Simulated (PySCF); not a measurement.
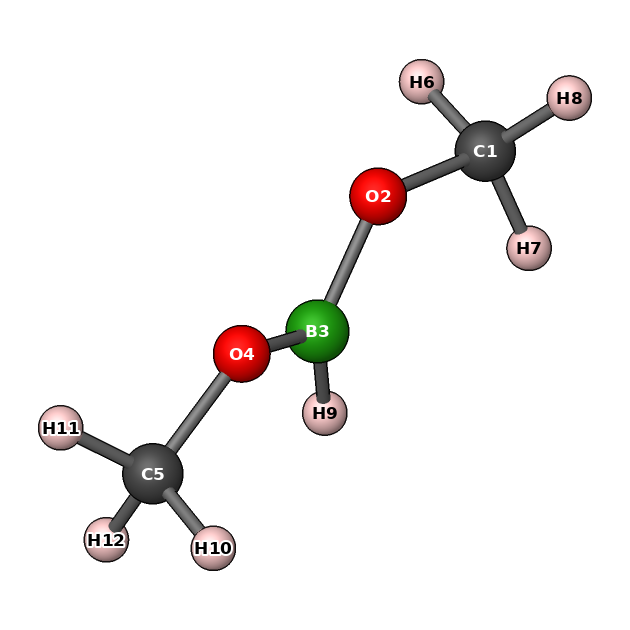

The questions are on isotropic NMR shieldings of the C atoms. Geometry: a frame of a GFN2-xTB molecular-dynamics simulation, not a minimum. Method: GIAO PBE0/pcSseg-1 NMR shielding, non-relativistic, gas phase (PySCF 2.14.0).

List the isotropic NMR shieldings of the C atoms.

```tsv
atom	σ (ppm)
C1	128.8
C5	135.1
```

Run time: the PBE0/pcSseg-1 NMR shielding run behind this (12 atoms in its input) took 18 s (wall time) on one thread (processor not recorded).
